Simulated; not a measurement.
**doublet C2H5B−: levels of theory compared**

Aim: a comparison of 3 runs (UHF/STO-3G, UB2PLYP/6-311+G**, UBHLYP/6-311+G**) of doublet C2H5B−. 

The calculation is run with an electronic-structure code.

50 further runs of the same task are left out: 50 set aside as unsound or not needed.

## (1) The system as given

The species is C2H5B− (8 atoms), meant as a doublet with charge -1. SMILES of the parent species: `BC=C`. The shape is that of a PBE0-D4/def2-TZVP optimisation. That shape belongs to the parent species and isn't relaxed for this state.

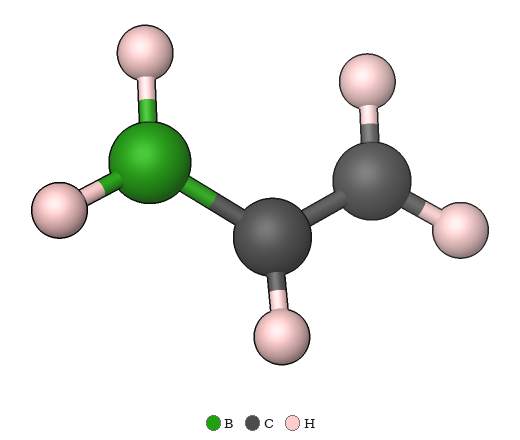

The structure, seen from a chosen angle (boron green, carbon dark grey, hydrogen pink).

## (2) The energy at UHF/STO-3G (run 1)

in.yaml

```yaml
basis:
  gaussian:
    orbitals: STO-3G
crystal:
  periodic: [false, false, false]
  atoms:
    - symbol: B
      position_ang: [-0.619200, 0.876300, -0.693900]
    - symbol: C
      position_ang: [0.322000, 0.273500, 0.357500]
    - symbol: C
      position_ang: [0.459500, -1.054300, 0.465500]
    - symbol: H
      position_ang: [-1.226400, 0.135900, -1.414800]
    - symbol: H
      position_ang: [-0.762800, 2.058300, -0.813400]
    - symbol: H
      position_ang: [0.897400, 0.899500, 1.037300]
    - symbol: H
      position_ang: [-0.092700, -1.722500, -0.189400]
    - symbol: H
      position_ang: [1.114300, -1.523800, 1.195500]
total_charge: -1
accuracy: high
output:
  orbitals: {seedname: orbitals}
hamiltonian:
  xc: hf
magnetization:
  spin_polarized: true
  initial_magnetization: 1
```

Run with:

```
$ dft run in.yaml --threads 1 --pin off --max-ram 3480MiB --events-out events.jsonl --progress --plain --runs-dir runs
```

The log of the run:

```text
Warning: RAYON_NUM_THREADS=1 ignored (pool sized by the plan → 1); use --threads N
Functional definition: HF
  name "HF"
  exchange = exact_x
  correlation = 0
367 factors; integrals over basis functions are off by at most 7.9e-9 eV
mean field evaluation 1: about -2770.2978 eV, gradient 1.2e1 eV
mean field evaluation 2: about -2770.3983 eV, gradient 1.2e1 eV
mean field evaluation 4: about -2771.8055 eV, gradient 2.1e0 eV
mean field evaluation 8: about -2771.9900 eV, gradient 6.2e-2 eV
mean field evaluation 16: about -2771.9867 eV, gradient 2.2e-8 eV
mean field -2771.98671897 eV, -101.8686330021 hartree, gradient 2.2e-8 eV, S^2 0.934237; 0 other end points of the search recorded, 0 dependent functions left out
reference -2771.98671897 eV, -101.8686330021 hartree; 12, 11 occupied and 8, 9 virtual orbitals, 367 factors
Total energy: -2771.98671897 eV, -101.8686330021 hartree
```

Wall time 0.14 s (1 thread of Arm Neoverse V1, shared host).

## (3) The energy at UB2PLYP/6-311+G(d,p) (run 2)

input.yaml

```yaml
crystal:
  periodic: [false, false, false]
  atoms:
    - {symbol: B, position_ang: [-0.619200, 0.876300, -0.693900]}
    - {symbol: C, position_ang: [0.322000, 0.273500, 0.357500]}
    - {symbol: C, position_ang: [0.459500, -1.054300, 0.465500]}
    - {symbol: H, position_ang: [-1.226400, 0.135900, -1.414800]}
    - {symbol: H, position_ang: [-0.762800, 2.058300, -0.813400]}
    - {symbol: H, position_ang: [0.897400, 0.899500, 1.037300]}
    - {symbol: H, position_ang: [-0.092700, -1.722500, -0.189400]}
    - {symbol: H, position_ang: [1.114300, -1.523800, 1.195500]}
basis:
  gaussian: {orbitals: 6-311+G_st__st_.json}
total_charge: -1
magnetization: {spin_polarized: true, initial_magnetization: 1}
hamiltonian: {xc: {name: B2PLYP}}
correlation: {frozen_orbitals: {B: 1, C: 1, H: 0}}
accuracy: high
output: {orbitals: {seedname: orbitals}}
```

The basis set 6-311+G** is read from a file made from the Basis Set Exchange's data (not shown).

Run with:

```
$ dft run input.yaml --threads 1 --pin off --max-ram 3480MiB --events-out events.jsonl --progress --plain --runs-dir runs
```

The log of the run:

```text
Warning: RAYON_NUM_THREADS=1 ignored (pool sized by the plan → 1); use --threads N
Functional definition: B2PLYP
  name "B2PLYP"
  parameter a = 0.53
  parameter c = 0.27
  exchange = (1 - a)*b88_x + a*exact_x
  correlation = (1 - c)*lyp_c + c*(mp2_os + mp2_ss)
1914 factors; integrals over basis functions are off by at most 3.6e-9 eV
mean field evaluation 1: about -2822.2575 eV, gradient 1.9e1 eV
mean field evaluation 2: about -2822.2991 eV, gradient 1.9e1 eV
mean field evaluation 4: about -2824.3956 eV, gradient 2.1e0 eV
mean field evaluation 8: about -2824.4384 eV, gradient 1.6e-1 eV
mean field evaluation 16: about -2824.4396 eV, gradient 4.6e-4 eV
mean field evaluation 32: about -2821.9215 eV, gradient 1.2e1 eV
mean field -2824.43960252 eV, -103.7962409187 hartree, gradient 8.5e-8 eV, S^2 0.778331; 2 other end points of the search recorded, 0 dependent functions left out
3 core orbitals not correlated: weight in the atoms' cores, before any rotation towards them, 1.000 or more for the frozen orbitals, at most 0.000 for the correlated occupied ones
reference -2824.43962604 eV, -103.7962417829 hartree; 9, 8 occupied and 84, 85 virtual orbitals, 1914 factors
second order -13.10844370 eV of doubles, -0.00000000 eV of singles
Total energy: -2827.97890584 eV, -103.9263079165 hartree
```

Wall time 17 s (1 thread of Arm Neoverse V1, shared host); peak memory 0.41 GiB.

## (4) A single-point energy at UBHLYP/6-311+G(d,p) (run 3)

molecule.yaml

```yaml
crystal:
  periodic: [false, false, false]
  atoms:
    - {symbol: B, position_ang: [-0.619200, 0.876300, -0.693900]}
    - {symbol: C, position_ang: [0.322000, 0.273500, 0.357500]}
    - {symbol: C, position_ang: [0.459500, -1.054300, 0.465500]}
    - {symbol: H, position_ang: [-1.226400, 0.135900, -1.414800]}
    - {symbol: H, position_ang: [-0.762800, 2.058300, -0.813400]}
    - {symbol: H, position_ang: [0.897400, 0.899500, 1.037300]}
    - {symbol: H, position_ang: [-0.092700, -1.722500, -0.189400]}
    - {symbol: H, position_ang: [1.114300, -1.523800, 1.195500]}
basis:
  gaussian:
    orbitals: 6-311+G_st__st_.json
total_charge: -1
magnetization:
  spin_polarized: true
  initial_magnetization: 1
hamiltonian:
  xc: {name: BHLYP}
accuracy: high
output:
  orbitals: {seedname: orbitals}
```

The basis set 6-311+G** is read from a file made from the Basis Set Exchange's data (not shown).

Run with:

```
$ dft run molecule.yaml --threads 1 --pin off --max-ram 3480MiB --events-out events.jsonl --progress --plain --runs-dir runs
```

The log of the run:

```text
Warning: RAYON_NUM_THREADS=1 ignored (pool sized by the plan → 1); use --threads N
Functional definition: BHLYP
  name "BHLYP"
  parameter a = 0.5
  exchange = (1 - a)*b88_x + a*exact_x
  correlation = lyp_c
1914 factors; integrals over basis functions are off by at most 3.6e-9 eV
mean field evaluation 1: about -2827.2240 eV, gradient 2.0e1 eV
mean field evaluation 2: about -2827.6869 eV, gradient 1.8e1 eV
mean field evaluation 4: about -2829.5332 eV, gradient 1.0e0 eV
mean field evaluation 8: about -2829.5739 eV, gradient 4.4e-2 eV
mean field evaluation 16: about -2829.5740 eV, gradient 3.7e-4 eV
mean field -2829.57397044 eV, -103.9849254594 hartree, gradient 9.8e-8 eV, S^2 0.772733; 0 other end points of the search recorded, 0 dependent functions left out
reference -2829.57399559 eV, -103.9849263837 hartree; 12, 11 occupied and 84, 85 virtual orbitals, 1914 factors
Total energy: -2829.57399559 eV, -103.9849263837 hartree
```

Wall time 11 s (1 thread of Arm Neoverse V1, shared host); peak memory 0.35 GiB.

## (5) The series

| run | level | frozen core orbitals | energy (Eh) | HOMO energy (eV) | LUMO energy (eV) | ⟨S²⟩ | wall time |
| --- | --- | --- | --- | --- | --- | --- | --- |
| 1 | UHF/STO-3G | – | -101.868633 | 3.37 | 15.91 | 0.934 | 0.14 s |
| 2 | UB2PLYP/6-311+G** | 3 | -103.926308 | 1.08 | 4.33 | 0.778 | 17 s |
| 3 | UBHLYP/6-311+G** | – | -103.984926 | 1.05 | 4.22 | 0.773 | 11 s |

## (6) What came out

| quantity | value |
| --- | --- |
| run 3: total energy | -103.98493 Eh |
| run 3: HOMO energy (highest over α and β) | 1.05 eV |
| run 3: LUMO energy (lowest over α and β) | 4.22 eV |
| run 3: ⟨S²⟩ | 0.773 |

**Reading.** Totals of different functionals can't be ranked against each other. In runs 1, 2, 3 the HOMO lies above zero, so the outermost electron may be held by the basis alone. In run 1 the basis is minimal, so the values are rough. Spin contamination of the reference: run 1 ⟨S²⟩ = 0.93. All runs together took 28 s, the longest 17 s.
